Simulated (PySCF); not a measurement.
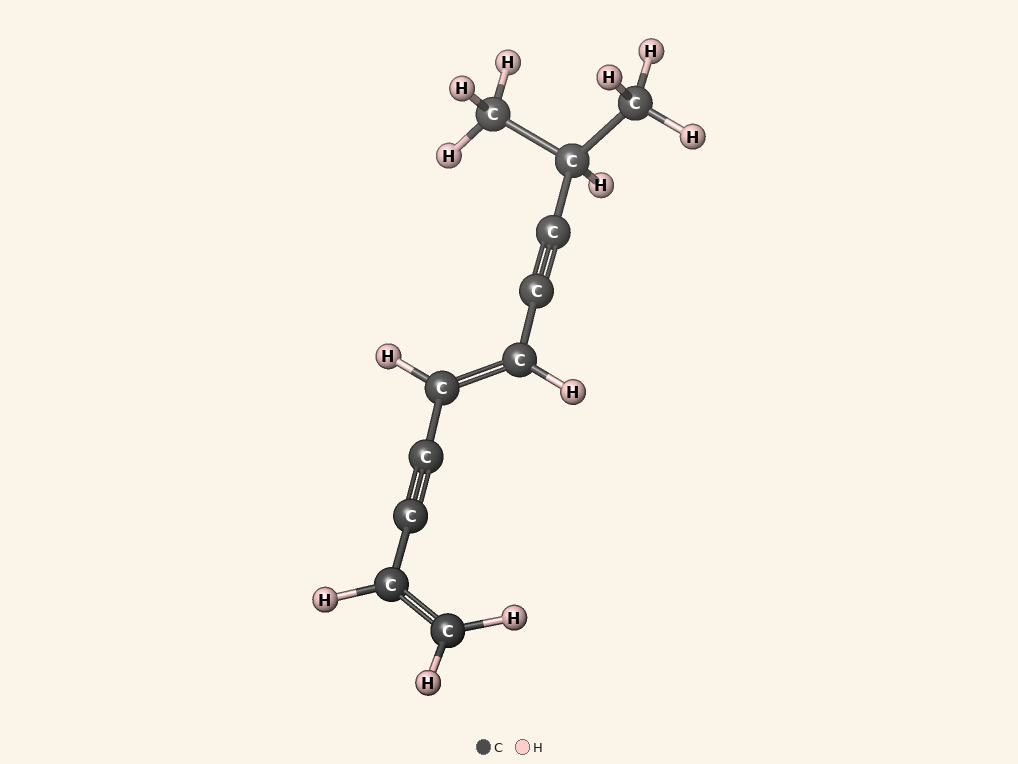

The computed structure is the end point of a PBE0-D3(BJ)/def2-SVP optimisation. No frequency run is at hand to confirm it as a minimum. Method: PBE0/pcSseg-1 in cyclohexane (IEF-PCM) (PySCF 2.14.0).

Predict the main results.

The species is C11H12 (`C=CC#C/C=C/C#CC(C)C`).
- dipole moment: 1.02 D
- HOMO energy (Kohn–Sham orbital): −6.19 eV
- LUMO energy (Kohn–Sham orbital): −1.92 eV
- HOMO–LUMO gap: 4.27 eV

The PBE0/pcSseg-1 NMR shielding run behind this (23 atoms in its input) needed 2.7 min of wall time on one thread (processor not recorded).
